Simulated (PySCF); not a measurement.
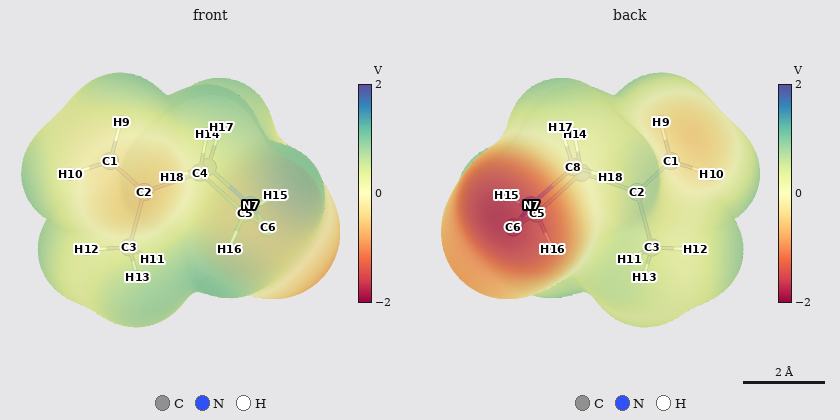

Figure 1: C7H10N (SMILES C=C(C)[C@H]1C[C]=NC1) (doublet). The molecular electrostatic potential painted on the density surface at 0.002 e/bohr³, seen from the front and from behind; the colour scale runs from red (negative) to blue (positive).

Geometry: GFN2-xTB.

Computed with UKS B3LYP, pcH-1 on C H N, non-relativistic, mean-field spin-orbit, GIAO (PySCF).

Input file:

```
{"job": {"kind": "epr", "basis": "pcH-1"}, "charge": 0, "multiplicity": 2}
C     -1.722812     1.274059     0.659431
C     -0.911416     0.338547     0.185829
C     -1.436002    -0.857335    -0.557258
C      0.574598     0.433804     0.363968
C      1.200148    -0.869298     0.964710
C      2.085041    -1.290617    -0.148248
N      2.159019    -0.578803    -1.150988
C      1.310733     0.596280    -1.012471
H     -1.357619     2.126232     1.206962
H     -2.788736     1.224574     0.514999
H     -0.695096    -1.248800    -1.249909
H     -2.337998    -0.600664    -1.107606
H     -1.693406    -1.652405     0.143607
H      0.804069     1.285626     1.007254
H      1.782668    -0.672619     1.864637
H      0.456362    -1.629178     1.195689
H      1.943388     1.485128    -1.037532
H      0.618302     0.641787    -1.854731
```

Launched as:

```sh
OMP_NUM_THREADS=1 python probes_run.py task.json out
```

Describe the electrostatic potential map.

The most negative region (about −1.8 V) lies over N7, the most positive (about +1.0 V) over H15 and H16. N7 is a likely acceptor of a hydrogen bond.

Timing: the PySCF run behind this (18 atoms in its input) took 89 s of wall time on one thread of Arm Neoverse V2, with a peak memory of 0.97 GiB. The host was shared with other jobs, which can slow a run.
